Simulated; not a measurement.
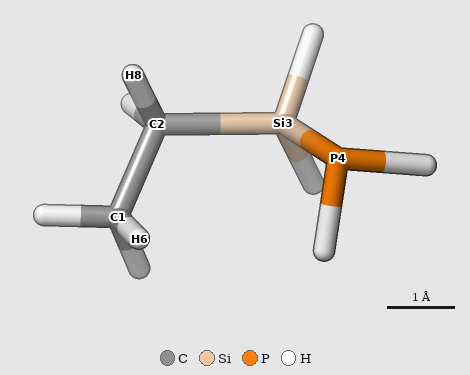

Fig. 1: The input geometry (stick view, seen at a tilt; atoms are numbered from 1 in the order of the input). Bond lengths as drawn: C–C 1.55 Å, C–H 1.10 Å, C–Si 1.89 Å, H–P 1.41 Å, H–Si 1.45 Å and P–Si 2.22 Å.

# C2H9PSi: molecular dynamics (part 1 of 6)

System: C2H9PSi, SMILES CC[SiH2]P.
Method: RKS r2SCAN-D4/STO-3G.

It belongs to a series of runs on one base structure; here: dynamics from the start. Figures and captions count atoms from 1; the log counts them from 0 in places.

Input
```yaml
crystal:
  periodic: [false, false, false]
  atoms:
    - { symbol: C, position_ang: [-1.209511, 0.164786, 1.204953] }
    - { symbol: C, position_ang: [-0.135385, -0.878893, 0.798849] }
    - { symbol: Si, position_ang: [1.114685, -0.220749, -0.451686] }
    - { symbol: P, position_ang: [0.100037, 0.378503, -2.33828] }
    - { symbol: H, position_ang: [-1.906376, -0.254187, 1.946014] }
    - { symbol: H, position_ang: [-1.798892, 0.485101, 0.333153] }
    - { symbol: H, position_ang: [-0.744447, 1.058638, 1.646263] }
    - { symbol: H, position_ang: [-0.640759, -1.765822, 0.389054] }
    - { symbol: H, position_ang: [0.395134, -1.210836, 1.703839] }
    - { symbol: H, position_ang: [1.837416, 0.87875, 0.159476] }
    - { symbol: H, position_ang: [2.076316, -1.264712, -0.739672] }
    - { symbol: H, position_ang: [1.269872, 0.988537, -2.841663] }
    - { symbol: H, position_ang: [-0.33759, 1.606084, -1.795502] }
basis:
  gaussian: { orbitals: STO-3G }
hamiltonian:
  xc: r2scan
  dispersion: d4
md:
  timestep: 0.5
  n_steps: 250
  ensemble: nve_milne
  temperature: 500.0
  initial_velocities: maxwell_boltzmann
  seed: 463349
scf:
  lower_state_search: "off"
```

Run on 1 thread of Intel Xeon (Granite Rapids), 16 GiB of memory available, shared host.

Command:
```bash
dft run input.yaml --threads 1 --pin off --max-ram 2048MiB --backend cpu --events-out ev --progress --plain --runs-dir out
```

What the program printed
```
Engine: dft, x86_64-unknown-linux-gnu
Functional definition: r2SCAN
  parameter k0 = 0.174
  parameter k1 = 0.065
  parameter a1 = 4.9479
  exchange = r2scan_x(k0 = k0, k1 = k1, a1 = a1)
  correlation = r2scan_c
these checks for a lower state are left out or cut short: stability, starts, cluster_reference, orbital_swaps, neighbouring_geometries, increment
507 factors; integrals over basis functions are off by at most 1.3e-5 eV
mean field evaluation 1: about -19162.6967 eV, gradient 1.5e1 eV
mean field evaluation 2: about -19162.9350 eV, gradient 1.2e1 eV
mean field evaluation 4: about -19163.4787 eV, gradient 4.6e-1 eV
mean field evaluation 8: about -19163.3957 eV, gradient 1.7e-2 eV
mean field -19163.39566747 eV, -704.2418013632 hartree, gradient 6.7e-6 eV, S^2 0.000000; 0 other end points of the search recorded, 0 dependent functions left out
the calculation of the forces begins
reference -19163.39567452 eV, -704.2418016223 hartree; 25, 25 occupied and 12, 12 virtual orbitals, 507 factors
md step     0: t =     0.00 fs  T =   500.0 K  F+E_penalty+E_count = -19163.46806260 eV  E_kin = 0.710930 eV  conserved = -19162.75713261 eV  (12 SCF iters)
these checks for a lower state are left out or cut short: stability, starts, cluster_reference, orbital_swaps, neighbouring_geometries, increment
507 factors; integrals over basis functions are off by at most 1.3e-5 eV
mean field evaluation 16: about -19163.4670 eV, gradient 1.9e-3 eV
mean field -19163.38314214 eV, -704.2413410662 hartree, gradient 1.9e-6 eV, S^2 0.000000; 0 other end points of the search recorded, 0 dependent functions left out
the calculation of the forces begins
reference -19163.38314920 eV, -704.2413413255 hartree; 25, 25 occupied and 12, 12 virtual orbitals, 507 factors
md step     1: t =     0.50 fs  T =   491.3 K  F+E_penalty+E_count = -19163.45547230 eV  E_kin = 0.698525 eV  conserved = -19162.75694691 eV  (16 SCF iters)
[... from here on the SCF iterations and repeated set-up lines of each step are left out, up to the last step ...]
md step     2: t =     1.00 fs  T =   467.3 K  F+E_penalty+E_count = -19163.42161156 eV  E_kin = 0.664496 eV  conserved = -19162.75711575 eV  (16 SCF iters)
md step     3: t =     1.50 fs  T =   434.2 K  F+E_penalty+E_count = -19163.37456594 eV  E_kin = 0.617361 eV  conserved = -19162.75720471 eV  (16 SCF iters)
md step     4: t =     2.00 fs  T =   399.1 K  F+E_penalty+E_count = -19163.32468371 eV  E_kin = 0.567532 eV  conserved = -19162.75715142 eV  (16 SCF iters)
md step     5: t =     2.50 fs  T =   368.5 K  F+E_penalty+E_count = -19163.28104107 eV  E_kin = 0.523893 eV  conserved = -19162.75714806 eV  (16 SCF iters)
md step     6: t =     3.00 fs  T =   345.5 K  F+E_penalty+E_count = -19163.24844402 eV  E_kin = 0.491292 eV  conserved = -19162.75715189 eV  (16 SCF iters)
md step     7: t =     3.50 fs  T =   330.0 K  F+E_penalty+E_count = -19163.22637871 eV  E_kin = 0.469207 eV  conserved = -19162.75717213 eV  (16 SCF iters)
md step     8: t =     4.00 fs  T =   318.9 K  F+E_penalty+E_count = -19163.21058080 eV  E_kin = 0.453409 eV  conserved = -19162.75717151 eV  (16 SCF iters)
md step     9: t =     4.50 fs  T =   308.4 K  F+E_penalty+E_count = -19163.19566153 eV  E_kin = 0.438571 eV  conserved = -19162.75709042 eV  (16 SCF iters)
md step    10: t =     5.00 fs  T =   295.8 K  F+E_penalty+E_count = -19163.17775450 eV  E_kin = 0.420582 eV  conserved = -19162.75717211 eV  (16 SCF iters)
md step    11: t =     5.50 fs  T =   280.6 K  F+E_penalty+E_count = -19163.15616349 eV  E_kin = 0.398987 eV  conserved = -19162.75717651 eV  (17 SCF iters)
md step    12: t =     6.00 fs  T =   264.7 K  F+E_penalty+E_count = -19163.13342978 eV  E_kin = 0.376338 eV  conserved = -19162.75709147 eV  (17 SCF iters)
md step    13: t =     6.50 fs  T =   251.2 K  F+E_penalty+E_count = -19163.11433163 eV  E_kin = 0.357165 eV  conserved = -19162.75716691 eV  (17 SCF iters)
md step    14: t =     7.00 fs  T =   243.9 K  F+E_penalty+E_count = -19163.10398423 eV  E_kin = 0.346815 eV  conserved = -19162.75716962 eV  (17 SCF iters)
md step    15: t =     7.50 fs  T =   245.3 K  F+E_penalty+E_count = -19163.10586699 eV  E_kin = 0.348728 eV  conserved = -19162.75713849 eV  (17 SCF iters)
md step    16: t =     8.00 fs  T =   255.5 K  F+E_penalty+E_count = -19163.12040329 eV  E_kin = 0.363259 eV  conserved = -19162.75714415 eV  (16 SCF iters)
md step    17: t =     8.50 fs  T =   272.3 K  F+E_penalty+E_count = -19163.14431924 eV  E_kin = 0.387174 eV  conserved = -19162.75714522 eV  (16 SCF iters)
md step    18: t =     9.00 fs  T =   291.4 K  F+E_penalty+E_count = -19163.17154072 eV  E_kin = 0.414359 eV  conserved = -19162.75718134 eV  (16 SCF iters)
md step    19: t =     9.50 fs  T =   308.0 K  F+E_penalty+E_count = -19163.19511215 eV  E_kin = 0.437994 eV  conserved = -19162.75711769 eV  (16 SCF iters)
md step    20: t =    10.00 fs  T =   318.1 K  F+E_penalty+E_count = -19163.20941091 eV  E_kin = 0.452284 eV  conserved = -19162.75712689 eV  (16 SCF iters)
md step    21: t =    10.50 fs  T =   320.0 K  F+E_penalty+E_count = -19163.21212655 eV  E_kin = 0.454931 eV  conserved = -19162.75719556 eV  (16 SCF iters)
md step    22: t =    11.00 fs  T =   314.9 K  F+E_penalty+E_count = -19163.20484420 eV  E_kin = 0.447718 eV  conserved = -19162.75712596 eV  (16 SCF iters)
md step    23: t =    11.50 fs  T =   305.9 K  F+E_penalty+E_count = -19163.19209582 eV  E_kin = 0.434956 eV  conserved = -19162.75714019 eV  (16 SCF iters)
md step    24: t =    12.00 fs  T =   296.7 K  F+E_penalty+E_count = -19163.17910283 eV  E_kin = 0.421930 eV  conserved = -19162.75717303 eV  (16 SCF iters)
md step    25: t =    12.50 fs  T =   289.8 K  F+E_penalty+E_count = -19163.16927173 eV  E_kin = 0.412112 eV  conserved = -19162.75716022 eV  (16 SCF iters)
md step    26: t =    13.00 fs  T =   285.5 K  F+E_penalty+E_count = -19163.16305339 eV  E_kin = 0.405897 eV  conserved = -19162.75715622 eV  (16 SCF iters)
md step    27: t =    13.50 fs  T =   282.2 K  F+E_penalty+E_count = -19163.15831420 eV  E_kin = 0.401194 eV  conserved = -19162.75711991 eV  (16 SCF iters)
md step    28: t =    14.00 fs  T =   277.8 K  F+E_penalty+E_count = -19163.15211264 eV  E_kin = 0.394934 eV  conserved = -19162.75717910 eV  (16 SCF iters)
md step    29: t =    14.50 fs  T =   271.2 K  F+E_penalty+E_count = -19163.14281931 eV  E_kin = 0.385660 eV  conserved = -19162.75715893 eV  (16 SCF iters)
md step    30: t =    15.00 fs  T =   263.1 K  F+E_penalty+E_count = -19163.13122562 eV  E_kin = 0.374130 eV  conserved = -19162.75709593 eV  (16 SCF iters)
md step    31: t =    15.50 fs  T =   255.6 K  F+E_penalty+E_count = -19163.12055379 eV  E_kin = 0.363372 eV  conserved = -19162.75718182 eV  (16 SCF iters)
md step    32: t =    16.00 fs  T =   251.9 K  F+E_penalty+E_count = -19163.11531293 eV  E_kin = 0.358149 eV  conserved = -19162.75716402 eV  (16 SCF iters)
md step    33: t =    16.50 fs  T =   254.9 K  F+E_penalty+E_count = -19163.11956235 eV  E_kin = 0.362440 eV  conserved = -19162.75712189 eV  (16 SCF iters)
md step    34: t =    17.00 fs  T =   265.9 K  F+E_penalty+E_count = -19163.13522152 eV  E_kin = 0.378060 eV  conserved = -19162.75716188 eV  (16 SCF iters)
md step    35: t =    17.50 fs  T =   283.9 K  F+E_penalty+E_count = -19163.16079515 eV  E_kin = 0.403636 eV  conserved = -19162.75715906 eV  (16 SCF iters)
md step    36: t =    18.00 fs  T =   305.4 K  F+E_penalty+E_count = -19163.19139232 eV  E_kin = 0.434233 eV  conserved = -19162.75715896 eV  (16 SCF iters)
md step    37: t =    18.50 fs  T =   325.5 K  F+E_penalty+E_count = -19163.21994528 eV  E_kin = 0.462820 eV  conserved = -19162.75712542 eV  (16 SCF iters)
md step    38: t =    19.00 fs  T =   339.1 K  F+E_penalty+E_count = -19163.23928249 eV  E_kin = 0.482137 eV  conserved = -19162.75714551 eV  (16 SCF iters)
md step    39: t =    19.50 fs  T =   342.9 K  F+E_penalty+E_count = -19163.24468481 eV  E_kin = 0.487505 eV  conserved = -19162.75718027 eV  (16 SCF iters)
md step    40: t =    20.00 fs  T =   336.6 K  F+E_penalty+E_count = -19163.23566124 eV  E_kin = 0.478546 eV  conserved = -19162.75711487 eV  (16 SCF iters)
md step    41: t =    20.50 fs  T =   322.9 K  F+E_penalty+E_count = -19163.21632155 eV  E_kin = 0.459174 eV  conserved = -19162.75714788 eV  (16 SCF iters)
md step    42: t =    21.00 fs  T =   307.2 K  F+E_penalty+E_count = -19163.19400219 eV  E_kin = 0.436821 eV  conserved = -19162.75718123 eV  (16 SCF iters)
md step    43: t =    21.50 fs  T =   294.9 K  F+E_penalty+E_count = -19163.17644632 eV  E_kin = 0.419297 eV  conserved = -19162.75714960 eV  (16 SCF iters)
md step    44: t =    22.00 fs  T =   289.6 K  F+E_penalty+E_count = -19163.16887919 eV  E_kin = 0.411723 eV  conserved = -19162.75715652 eV  (16 SCF iters)
md step    45: t =    22.50 fs  T =   291.8 K  F+E_penalty+E_count = -19163.17201472 eV  E_kin = 0.414866 eV  conserved = -19162.75714921 eV  (16 SCF iters)
md step    46: t =    23.00 fs  T =   298.9 K  F+E_penalty+E_count = -19163.18211521 eV  E_kin = 0.424937 eV  conserved = -19162.75717860 eV  (16 SCF iters)
md step    47: t =    23.50 fs  T =   306.5 K  F+E_penalty+E_count = -19163.19298056 eV  E_kin = 0.435836 eV  conserved = -19162.75714458 eV  (16 SCF iters)
md step    48: t =    24.00 fs  T =   310.5 K  F+E_penalty+E_count = -19163.19853386 eV  E_kin = 0.441422 eV  conserved = -19162.75711145 eV  (16 SCF iters)
md step    49: t =    24.50 fs  T =   308.0 K  F+E_penalty+E_count = -19163.19517924 eV  E_kin = 0.437997 eV  conserved = -19162.75718241 eV  (16 SCF iters)
md step    50: t =    25.00 fs  T =   299.5 K  F+E_penalty+E_count = -19163.18292801 eV  E_kin = 0.425786 eV  conserved = -19162.75714210 eV  (16 SCF iters)
md step    51: t =    25.50 fs  T =   287.0 K  F+E_penalty+E_count = -19163.16515409 eV  E_kin = 0.408033 eV  conserved = -19162.75712082 eV  (16 SCF iters)
md step    52: t =    26.00 fs  T =   274.4 K  F+E_penalty+E_count = -19163.14730046 eV  E_kin = 0.390132 eV  conserved = -19162.75716885 eV  (16 SCF iters)
md step    53: t =    26.50 fs  T =   265.6 K  F+E_penalty+E_count = -19163.13482649 eV  E_kin = 0.377672 eV  conserved = -19162.75715434 eV  (16 SCF iters)
md step    54: t =    27.00 fs  T =   263.2 K  F+E_penalty+E_count = -19163.13132719 eV  E_kin = 0.374172 eV  conserved = -19162.75715548 eV  (16 SCF iters)
md step    55: t =    27.50 fs  T =   267.3 K  F+E_penalty+E_count = -19163.13718275 eV  E_kin = 0.380048 eV  conserved = -19162.75713478 eV  (16 SCF iters)
md step    56: t =    28.00 fs  T =   275.8 K  F+E_penalty+E_count = -19163.14924412 eV  E_kin = 0.392084 eV  conserved = -19162.75715983 eV  (16 SCF iters)
md step    57: t =    28.50 fs  T =   284.7 K  F+E_penalty+E_count = -19163.16200185 eV  E_kin = 0.404825 eV  conserved = -19162.75717690 eV  (16 SCF iters)
md step    58: t =    29.00 fs  T =   290.1 K  F+E_penalty+E_count = -19163.16951860 eV  E_kin = 0.412411 eV  conserved = -19162.75710710 eV  (16 SCF iters)
md step    59: t =    29.50 fs  T =   288.7 K  F+E_penalty+E_count = -19163.16761953 eV  E_kin = 0.410460 eV  conserved = -19162.75715959 eV  (16 SCF iters)
md step    60: t =    30.00 fs  T =   280.1 K  F+E_penalty+E_count = -19163.15544979 eV  E_kin = 0.398272 eV  conserved = -19162.75717768 eV  (16 SCF iters)
md step    61: t =    30.50 fs  T =   266.2 K  F+E_penalty+E_count = -19163.13556795 eV  E_kin = 0.378442 eV  conserved = -19162.75712580 eV  (16 SCF iters)
md step    62: t =    31.00 fs  T =   250.1 K  F+E_penalty+E_count = -19163.11272275 eV  E_kin = 0.355562 eV  conserved = -19162.75716057 eV  (16 SCF iters)
md step    63: t =    31.50 fs  T =   235.2 K  F+E_penalty+E_count = -19163.09163487 eV  E_kin = 0.334477 eV  conserved = -19162.75715795 eV  (16 SCF iters)
md step    64: t =    32.00 fs  T =   223.6 K  F+E_penalty+E_count = -19163.07516588 eV  E_kin = 0.317996 eV  conserved = -19162.75717023 eV  (16 SCF iters)
md step    65: t =    32.50 fs  T =   215.6 K  F+E_penalty+E_count = -19163.06376407 eV  E_kin = 0.306617 eV  conserved = -19162.75714659 eV  (16 SCF iters)
md step    66: t =    33.00 fs  T =   210.2 K  F+E_penalty+E_count = -19163.05597110 eV  E_kin = 0.298847 eV  conserved = -19162.75712407 eV  (16 SCF iters)
md step    67: t =    33.50 fs  T =   205.8 K  F+E_penalty+E_count = -19163.04985428 eV  E_kin = 0.292661 eV  conserved = -19162.75719334 eV  (16 SCF iters)
md step    68: t =    34.00 fs  T =   202.0 K  F+E_penalty+E_count = -19163.04431239 eV  E_kin = 0.287178 eV  conserved = -19162.75713465 eV  (16 SCF iters)
md step    69: t =    34.50 fs  T =   198.7 K  F+E_penalty+E_count = -19163.03969240 eV  E_kin = 0.282576 eV  conserved = -19162.75711631 eV  (16 SCF iters)
md step    70: t =    35.00 fs  T =   197.3 K  F+E_penalty+E_count = -19163.03775749 eV  E_kin = 0.280571 eV  conserved = -19162.75718683 eV  (16 SCF iters)
md step    71: t =    35.50 fs  T =   199.5 K  F+E_penalty+E_count = -19163.04086614 eV  E_kin = 0.283721 eV  conserved = -19162.75714487 eV  (16 SCF iters)
md step    72: t =    36.00 fs  T =   206.6 K  F+E_penalty+E_count = -19163.05090140 eV  E_kin = 0.293763 eV  conserved = -19162.75713827 eV  (17 SCF iters)
md step    73: t =    36.50 fs  T =   218.7 K  F+E_penalty+E_count = -19163.06812391 eV  E_kin = 0.310972 eV  conserved = -19162.75715226 eV  (16 SCF iters)
md step    74: t =    37.00 fs  T =   234.4 K  F+E_penalty+E_count = -19163.09039777 eV  E_kin = 0.333236 eV  conserved = -19162.75716153 eV  (16 SCF iters)
md step    75: t =    37.50 fs  T =   250.6 K  F+E_penalty+E_count = -19163.11349571 eV  E_kin = 0.356335 eV  conserved = -19162.75716050 eV  (16 SCF iters)
md step    76: t =    38.00 fs  T =   263.8 K  F+E_penalty+E_count = -19163.13216257 eV  E_kin = 0.375051 eV  conserved = -19162.75711130 eV  (16 SCF iters)
md step    77: t =    38.50 fs  T =   270.6 K  F+E_penalty+E_count = -19163.14187900 eV  E_kin = 0.384710 eV  conserved = -19162.75716912 eV  (16 SCF iters)
md step    78: t =    39.00 fs  T =   269.8 K  F+E_penalty+E_count = -19163.14072293 eV  E_kin = 0.383553 eV  conserved = -19162.75716961 eV  (16 SCF iters)
md step    79: t =    39.50 fs  T =   262.4 K  F+E_penalty+E_count = -19163.13025970 eV  E_kin = 0.373150 eV  conserved = -19162.75711018 eV  (16 SCF iters)
md step    80: t =    40.00 fs  T =   251.8 K  F+E_penalty+E_count = -19163.11516069 eV  E_kin = 0.357990 eV  conserved = -19162.75717021 eV  (16 SCF iters)
md step    81: t =    40.50 fs  T =   242.0 K  F+E_penalty+E_count = -19163.10131087 eV  E_kin = 0.344144 eV  conserved = -19162.75716693 eV  (16 SCF iters)
md step    82: t =    41.00 fs  T =   236.4 K  F+E_penalty+E_count = -19163.09334083 eV  E_kin = 0.336187 eV  conserved = -19162.75715357 eV  (16 SCF iters)
md step    83: t =    41.50 fs  T =   236.1 K  F+E_penalty+E_count = -19163.09283626 eV  E_kin = 0.335686 eV  conserved = -19162.75715043 eV  (16 SCF iters)
md step    84: t =    42.00 fs  T =   239.6 K  F+E_penalty+E_count = -19163.09782173 eV  E_kin = 0.340682 eV  conserved = -19162.75714006 eV  (16 SCF iters)
md step    85: t =    42.50 fs  T =   244.0 K  F+E_penalty+E_count = -19163.10408058 eV  E_kin = 0.346892 eV  conserved = -19162.75718892 eV  (16 SCF iters)
md step    86: t =    43.00 fs  T =   246.3 K  F+E_penalty+E_count = -19163.10729078 eV  E_kin = 0.350170 eV  conserved = -19162.75712029 eV  (17 SCF iters)
md step    87: t =    43.50 fs  T =   244.6 K  F+E_penalty+E_count = -19163.10488290 eV  E_kin = 0.347766 eV  conserved = -19162.75711730 eV  (17 SCF iters)
md step    88: t =    44.00 fs  T =   239.1 K  F+E_penalty+E_count = -19163.09719979 eV  E_kin = 0.340001 eV  conserved = -19162.75719839 eV  (17 SCF iters)
md step    89: t =    44.50 fs  T =   232.3 K  F+E_penalty+E_count = -19163.08736731 eV  E_kin = 0.330244 eV  conserved = -19162.75712340 eV  (17 SCF iters)
md step    90: t =    45.00 fs  T =   227.2 K  F+E_penalty+E_count = -19163.08020038 eV  E_kin = 0.323075 eV  conserved = -19162.75712573 eV  (17 SCF iters)
md step    91: t =    45.50 fs  T =   227.4 K  F+E_penalty+E_count = -19163.08044450 eV  E_kin = 0.323267 eV  conserved = -19162.75717797 eV  (17 SCF iters)
md step    92: t =    46.00 fs  T =   234.7 K  F+E_penalty+E_count = -19163.09086993 eV  E_kin = 0.333719 eV  conserved = -19162.75715098 eV  (11 SCF iters)
md step    93: t =    46.50 fs  T =   249.0 K  F+E_penalty+E_count = -19163.11112053 eV  E_kin = 0.353978 eV  conserved = -19162.75714291 eV  (17 SCF iters)
md step    94: t =    47.00 fs  T =   267.4 K  F+E_penalty+E_count = -19163.13739278 eV  E_kin = 0.380260 eV  conserved = -19162.75713320 eV  (16 SCF iters)
md step    95: t =    47.50 fs  T =   285.7 K  F+E_penalty+E_count = -19163.16334769 eV  E_kin = 0.406174 eV  conserved = -19162.75717325 eV  (16 SCF iters)
md step    96: t =    48.00 fs  T =   298.9 K  F+E_penalty+E_count = -19163.18214033 eV  E_kin = 0.424988 eV  conserved = -19162.75715270 eV  (16 SCF iters)
md step    97: t =    48.50 fs  T =   303.4 K  F+E_penalty+E_count = -19163.18854480 eV  E_kin = 0.431442 eV  conserved = -19162.75710270 eV  (16 SCF iters)
md step    98: t =    49.00 fs  T =   297.8 K  F+E_penalty+E_count = -19163.18067431 eV  E_kin = 0.423495 eV  conserved = -19162.75717959 eV  (16 SCF iters)
md step    99: t =    49.50 fs  T =   283.6 K  F+E_penalty+E_count = -19163.16043670 eV  E_kin = 0.403275 eV  conserved = -19162.75716175 eV  (16 SCF iters)
md step   100: t =    50.00 fs  T =   264.0 K  F+E_penalty+E_count = -19163.13244064 eV  E_kin = 0.375319 eV  conserved = -19162.75712171 eV  (16 SCF iters)
md step   101: t =    50.50 fs  T =   242.5 K  F+E_penalty+E_count = -19163.10198447 eV  E_kin = 0.344818 eV  conserved = -19162.75716644 eV  (16 SCF iters)
md step   102: t =    51.00 fs  T =   222.1 K  F+E_penalty+E_count = -19163.07295474 eV  E_kin = 0.315793 eV  conserved = -19162.75716157 eV  (16 SCF iters)
md step   103: t =    51.50 fs  T =   203.9 K  F+E_penalty+E_count = -19163.04700754 eV  E_kin = 0.289848 eV  conserved = -19162.75715989 eV  (16 SCF iters)
md step   104: t =    52.00 fs  T =   187.7 K  F+E_penalty+E_count = -19163.02406480 eV  E_kin = 0.266935 eV  conserved = -19162.75713003 eV  (16 SCF iters)
md step   105: t =    52.50 fs  T =   173.2 K  F+E_penalty+E_count = -19163.00345479 eV  E_kin = 0.246309 eV  conserved = -19162.75714534 eV  (16 SCF iters)
md step   106: t =    53.00 fs  T =   160.4 K  F+E_penalty+E_count = -19162.98519006 eV  E_kin = 0.228007 eV  conserved = -19162.75718334 eV  (16 SCF iters)
md step   107: t =    53.50 fs  T =   150.1 K  F+E_penalty+E_count = -19162.97049062 eV  E_kin = 0.213376 eV  conserved = -19162.75711423 eV  (11 SCF iters)
md step   108: t =    54.00 fs  T =   143.8 K  F+E_penalty+E_count = -19162.96158133 eV  E_kin = 0.204443 eV  conserved = -19162.75713828 eV  (11 SCF iters)
md step   109: t =    54.50 fs  T =   143.4 K  F+E_penalty+E_count = -19162.96101210 eV  E_kin = 0.203827 eV  conserved = -19162.75718500 eV  (12 SCF iters)
md step   110: t =    55.00 fs  T =   150.2 K  F+E_penalty+E_count = -19162.97067086 eV  E_kin = 0.213538 eV  conserved = -19162.75713262 eV  (12 SCF iters)
md step   111: t =    55.50 fs  T =   164.4 K  F+E_penalty+E_count = -19162.99094189 eV  E_kin = 0.233806 eV  conserved = -19162.75713573 eV  (17 SCF iters)
md step   112: t =    56.00 fs  T =   184.9 K  F+E_penalty+E_count = -19163.02006393 eV  E_kin = 0.262904 eV  conserved = -19162.75716022 eV  (17 SCF iters)
md step   113: t =    56.50 fs  T =   208.9 K  F+E_penalty+E_count = -19163.05412500 eV  E_kin = 0.296963 eV  conserved = -19162.75716227 eV  (17 SCF iters)
md step   114: t =    57.00 fs  T =   232.6 K  F+E_penalty+E_count = -19163.08786312 eV  E_kin = 0.330732 eV  conserved = -19162.75713103 eV  (16 SCF iters)
md step   115: t =    57.50 fs  T =   252.3 K  F+E_penalty+E_count = -19163.11588675 eV  E_kin = 0.358757 eV  conserved = -19162.75712974 eV  (16 SCF iters)
md step   116: t =    58.00 fs  T =   265.2 K  F+E_penalty+E_count = -19163.13426502 eV  E_kin = 0.377083 eV  conserved = -19162.75718154 eV  (16 SCF iters)
```

Time and hardware: the r2SCAN-D4/STO-3G dynamics run behind this (13 atoms in its input) took 5.6 min (wall time) on one thread of Intel Xeon 6975P-C (Granite Rapids). The machine was shared, so the time is rough. The program was a development build.
